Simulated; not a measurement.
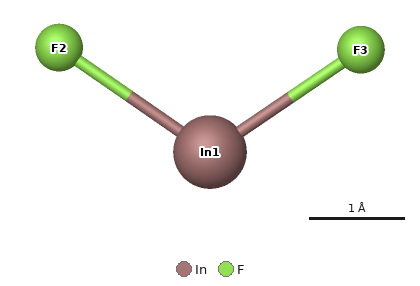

Figure 1. The structure as given in the input (ball-and-stick view, seen on its broad side; atoms are numbered from 1 in the order of the input). Sticks mark near contacts. Bond lengths as drawn: F–In 1.94 Å.

**Run report: InF2, geometry relaxation**

- system: InF2, multiplicity 2
- method: r2SCAN/def2-SVP, UKS, core potentials def2-SVP

Figures and captions count atoms from 1; the log counts them from 0 in places.

## Output
```
The last accepted step is kept in runs//last_step.txt (removed where the run ends without a failure and the disk answers)
Functional definition: r2SCAN
  name "r2SCAN"
  parameter k0 = 0.174
  parameter k1 = 0.065
  parameter a1 = 4.9479
  exchange = r2scan_x(k0 = k0, k1 = k1, a1 = a1)
  correlation = r2scan_c
612 factors; their error is unknown
mean field evaluation 1: about -10597.8835 eV, gradient 3.9e1 eV
mean field evaluation 2: about -10535.3804 eV, gradient 1.3e2 eV
mean field evaluation 4: about -10603.4643 eV, gradient 2.5e0 eV
mean field evaluation 8: about -10603.4868 eV, gradient 8.3e-2 eV
mean field evaluation 16: about -10603.4868 eV, gradient 4.3e-5 eV
mean field -10603.48678068 eV, -389.6709518885 hartree, gradient 4.3e-5 eV, S^2 0.753699; 0 other end points of the search recorded, 0 dependent functions left out
the calculation of the forces begins
reference -10603.48680104 eV, -389.6709526368 hartree; 20, 19 occupied and 34, 35 virtual orbitals, 612 factors
relax step   1: F+E_penalty+E_count = -10603.48678068 eV  Δ(F+E_penalty+E_count) = +0.000e0 eV  max|allowed force component| = 8.051e-1 eV/Å  Δτ_max = 0.0000 Å  (30 SCF iters, accepted)
these checks for a lower state are left out or cut short: starts, cluster_reference, orbital_swaps, neighbouring_geometries, increment
612 factors; their error is unknown
mean field -10603.52200691 eV, -389.6722464287 hartree, gradient 1.1e-5 eV, S^2 0.754022; 0 other end points of the search recorded, 0 dependent functions left out
the calculation of the forces begins
reference -10603.52202722 eV, -389.6722471748 hartree; 20, 19 occupied and 34, 35 virtual orbitals, 612 factors
relax step   2: F+E_penalty+E_count = -10603.52200691 eV  Δ(F+E_penalty+E_count) = -3.523e-2 eV  max|allowed force component| = 1.078e-1 eV/Å  Δτ_max = 0.0472 Å  (33 SCF iters, accepted)
these checks for a lower state are left out or cut short: starts, cluster_reference, orbital_swaps, neighbouring_geometries, increment
612 factors; their error is unknown
mean field evaluation 32: about -10603.5245 eV, gradient 2.1e-5 eV
mean field -10603.52451318 eV, -389.6723385322 hartree, gradient 2.1e-5 eV, S^2 0.754131; 0 other end points of the search recorded, 0 dependent functions left out
the calculation of the forces begins
reference -10603.52453346 eV, -389.6723392777 hartree; 20, 19 occupied and 34, 35 virtual orbitals, 612 factors
relax step   3: F+E_penalty+E_count = -10603.52451318 eV  Δ(F+E_penalty+E_count) = -2.506e-3 eV  max|allowed force component| = 2.911e-2 eV/Å  Δτ_max = 0.0278 Å  (32 SCF iters, accepted)
these checks for a lower state are left out or cut short: starts, cluster_reference, orbital_swaps, neighbouring_geometries, increment
612 factors; their error is unknown
mean field -10603.52452276 eV, -389.6723388842 hartree, gradient 2.6e-5 eV, S^2 0.754117; 0 other end points of the search recorded, 0 dependent functions left out
the calculation of the forces begins
reference -10603.52454305 eV, -389.6723396299 hartree; 20, 19 occupied and 34, 35 virtual orbitals, 612 factors
relax step   4: F+E_penalty+E_count = -10603.52452276 eV  Δ(F+E_penalty+E_count) = -9.579e-6 eV  max|allowed force component| = 4.374e-2 eV/Å  Δτ_max = 0.0085 Å  (33 SCF iters, accepted)
these checks for a lower state are left out or cut short: starts, cluster_reference, orbital_swaps, neighbouring_geometries, increment
612 factors; their error is unknown
mean field -10603.52460746 eV, -389.6723419972 hartree, gradient 1.5e-5 eV, S^2 0.754133; 0 other end points of the search recorded, 0 dependent functions left out
the calculation of the forces begins
reference -10603.52462775 eV, -389.6723427426 hartree; 20, 19 occupied and 34, 35 virtual orbitals, 612 factors
relax step   5: F+E_penalty+E_count = -10603.52460746 eV  Δ(F+E_penalty+E_count) = -8.471e-5 eV  max|allowed force component| = 2.587e-4 eV/Å  Δτ_max = 0.0026 Å  (27 SCF iters, accepted)
612 factors; their error is unknown
mean field evaluation 64: about -10603.5246 eV, gradient 1.0e-4 eV
```

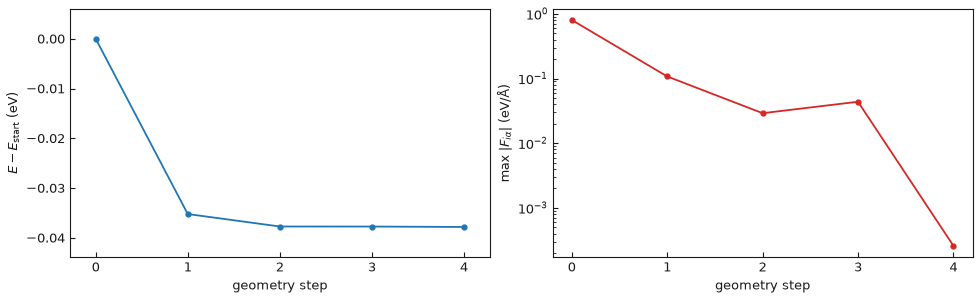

Figure 2. Progress of the relaxation, step by step (the first geometry is step 0 here and step 1 in the log).

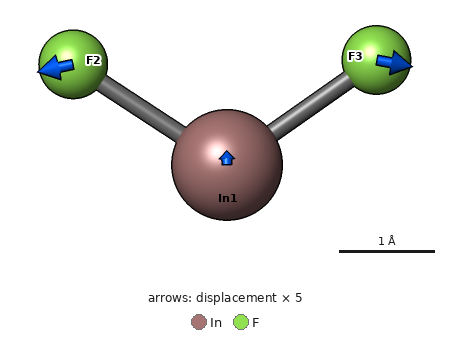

Figure 3. The starting structure with the displacements as blue arrows, magnified 5 times (ball-and-stick view, seen at a tilt). The two geometries are laid on each other by the best rigid fit. The largest moves after the best rigid fit, 0.080 Å, are those of F2 and F3. By element the largest moves are F 0.080 Å, In 0.032 Å. Among the contacts that change: In1–F2 1.935 → 1.974 Å. Among the angles that change: F2–In1–F3 111.4° → 116.2°. Over 4 geometry steps the energy falls by 0.038 eV. The largest force component goes from 0.81 to 0.00026 eV/Å. (Atoms are counted from 1 in the order of the input.)

```
mean field -10603.52460746 eV, -389.6723419972 hartree, gradient 1.5e-5 eV, S^2 0.754133; 1 other end points of the search recorded, 0 dependent functions left out
the calculation of the forces begins
reference -10603.52462775 eV, -389.6723427426 hartree; 20, 19 occupied and 34, 35 virtual orbitals, 612 factors
Total energy: -10603.52462775 eV, -389.6723427426 hartree
Atom 0 at     0.281672    -0.775692     0.031415 Å, force    -0.000079     0.000230    -0.000018 eV/Å
Atom 1 at     1.918243    -1.245972     1.030821 Å, force     0.000259    -0.000029     0.000165 eV/Å
Atom 2 at    -0.683015    -2.274636    -0.817636 Å, force    -0.000179    -0.000201    -0.000147 eV/Å
Dipole moment:    -0.198960     0.583130    -0.044523 e Å
```

## Trajectory as extended XYZ (Å, eV, eV/Å), 5 frames, from step=1 to step=5
```
3
Properties=species:S:1:pos:R:3:forces:R:3 step=1 energy=-10603.48678
In    0.2714   -0.7457    0.0291   -0.2726   0.8051  -0.0601
F     1.8629   -1.2849    0.9890    0.7158  -0.1725   0.4420
F    -0.6174   -2.2657   -0.7735   -0.4433  -0.6326  -0.3819
3
Properties=species:S:1:pos:R:3:forces:R:3 step=2 energy=-10603.52201
In    0.2739   -0.7529    0.0297   -0.0224   0.0668  -0.0048
F     1.8982   -1.2669    1.0146    0.1078   0.0050   0.0711
F    -0.6551   -2.2766   -0.7997   -0.0854  -0.0718  -0.0663
3
Properties=species:S:1:pos:R:3:forces:R:3 step=3 energy=-10603.52451
In    0.2798   -0.7701    0.0310    0.0099  -0.0291   0.0022
F     1.9155   -1.2502    1.0284   -0.0118   0.0118  -0.0060
F    -0.6784   -2.2760   -0.8148    0.0019   0.0173   0.0038
3
Properties=species:S:1:pos:R:3:forces:R:3 step=4 energy=-10603.52452
In    0.2825   -0.7782    0.0316   -0.0149   0.0437  -0.0033
F     1.9180   -1.2447    1.0308    0.0318  -0.0122   0.0190
F    -0.6836   -2.2735   -0.8178   -0.0169  -0.0315  -0.0156
3
Properties=species:S:1:pos:R:3:forces:R:3 step=5 energy=-10603.52461
In    0.2817   -0.7757    0.0314   -0.0001   0.0002   0.0000
F     1.9182   -1.2460    1.0308    0.0003   0.0000   0.0002
F    -0.6830   -2.2746   -0.8176   -0.0002  -0.0002  -0.0001
```

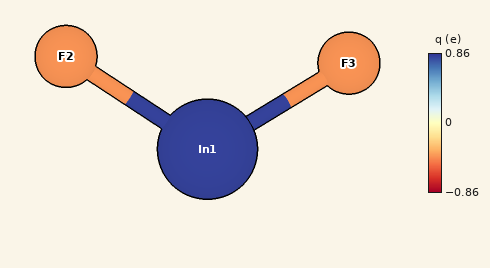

Figure 4. Mulliken charges, as the colour of each atom (ball-and-stick view, seen at a tilt; atoms are numbered from 1 in the order of the input). By element: In +0.82 and F −0.41 e.

This output came from the following input.

## Input file
```yaml
basis:
  gaussian:
    orbitals: def2-SVP
crystal:
  periodic: [false, false, false]
  atoms:
    - {symbol: In, position_ang: [0.271400, -0.745700, 0.029100]}
    - {symbol: F, position_ang: [1.862900, -1.284900, 0.989000]}
    - {symbol: F, position_ang: [-0.617400, -2.265700, -0.773500]}
magnetization:
  spin_polarized: true
  initial_magnetization: 1
hamiltonian:
  xc: r2scan
relax: {}
```

Launch command:
```bash
dft run input.yaml --threads 1 --pin off --max-ram 3480MiB --events-out events.jsonl --progress --plain --runs-dir runs
```

## Summary

- outcome: converged
- total energy: −389.672343 hartree
- basis functions: 54
- largest force: 0.000 eV/Å
- ⟨S²⟩: 0.754
- SCF solution under orbital rotations: stable
- dipole moment: 2.97 D
- hardware: 1 thread of Arm Neoverse V2, 24 GiB of memory available, shared host
- wall time: 20 s
- peak memory: 0.15 GiB
